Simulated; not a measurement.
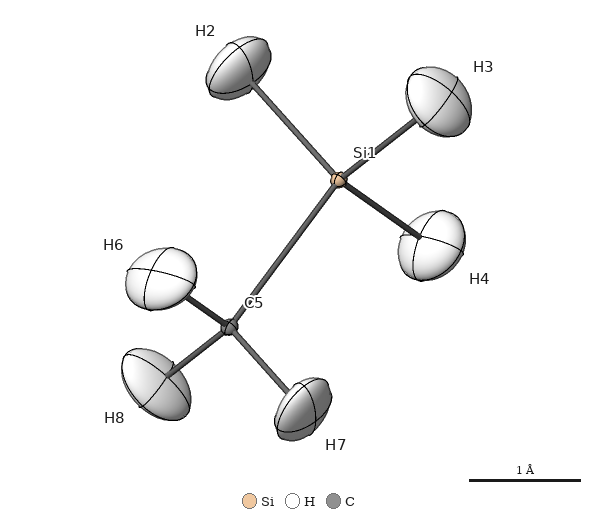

Displacement ellipsoids at the 50 % level, enlarged 1.5 times, from the internal vibrations of the free molecule (harmonic, no overall translation or rotation; no half-axis is drawn under 0.075 Å). Vibrations computed with RKS PBE0-D4/def2-TZVP. Temperature: 100 K.

Give the displacement parameters, one line for each set of equivalent atoms.

```csv
atom,U_eq (Å²),rms amplitudes (Å)
Si1,0.00018,"0.011, 0.011, 0.017"
"H2, H3, H4",0.0173,"0.086, 0.148, 0.150"
C5,0.00067,"0.020, 0.020, 0.035"
"H6, H7, H8",0.0172,"0.073, 0.134, 0.168"
```

Time and hardware: the PBE0-D4/def2-TZVP vibrational analysis behind this (8 atoms in its input) took 23 s (wall time) on 4 threads of Arm Neoverse V1. The host was shared, so the time is rough. The program was a development build.
